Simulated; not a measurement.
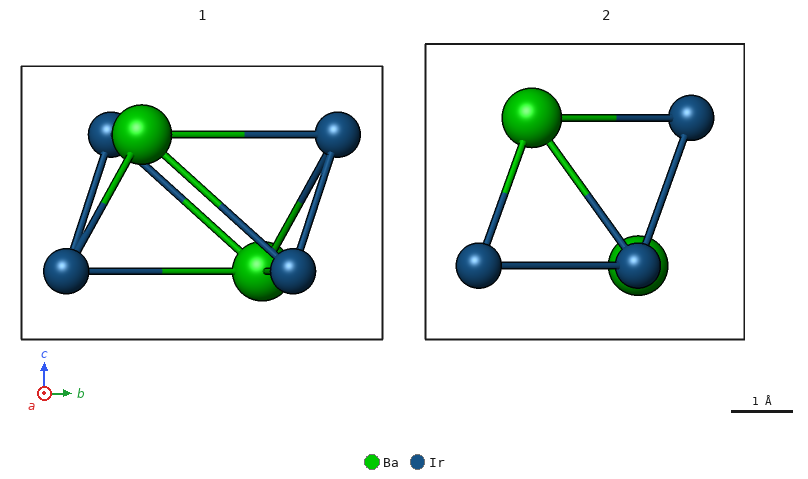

Two geometries of crystalline BaIr$_{3}$ (built on the Ni3Sn (D0_19)_194 type) (coarse preliminary run), drawn at one scale. One is the start of a relaxation, the other its converged end. The picture is a ball-and-stick view of the cell of the calculation, seen along the a axis.

Level of theory: DFT PBE, scalar-relativistic, plane waves, PAW. (plane-wave cutoff 420 eV; k-point mesh 3 × 3 × 4; occupations gaussian; smearing width 0.1 eV; no spin polarisation; cell and atoms relaxed; force threshold 0.04 eV/Å; at most 70 steps)

Which geometry has the lower energy?

Answer. Structure 1 is the relaxed one. Case: Ni3Sn (D0_19) type (P6_3/mmc, No. 194). The largest moves relative to the cell, 0.52 Å, are those of Ir atoms. Ba stays in place. The drawn cell changes as follows: a = b 6.103 → 6.907 Å (+13.2 %), c 4.899 → 4.528 Å (−7.6 %); the volume changes by +18.4 %. Among the contacts that change: Ir–Ir 3.046 → 4.339 Å, Ir–Ir 3.058 → 2.568 Å, Ba–Ir 3.052 → 3.491 Å, Ba–Ir 3.015 → 3.377 Å. The space group stays P6_3/mmc (No. 194). The energy falls by 3.092 eV per cell of the calculation in 8 accepted moves (10 points after the start). Largest force component: 1.4 eV/Å at the start, 0.0021 eV/Å at the end. The pressure goes from −5.81 to 0.22 GPa. The SCF was repeated twice at an unchanged geometry on a basis and grid sized afresh for the cell, which shifted the energy by 51.1 meV per cell of the calculation at most. The run took 89 s on 1 thread of Arm Neoverse V2, on a shared host, peak memory 0.49 GiB.
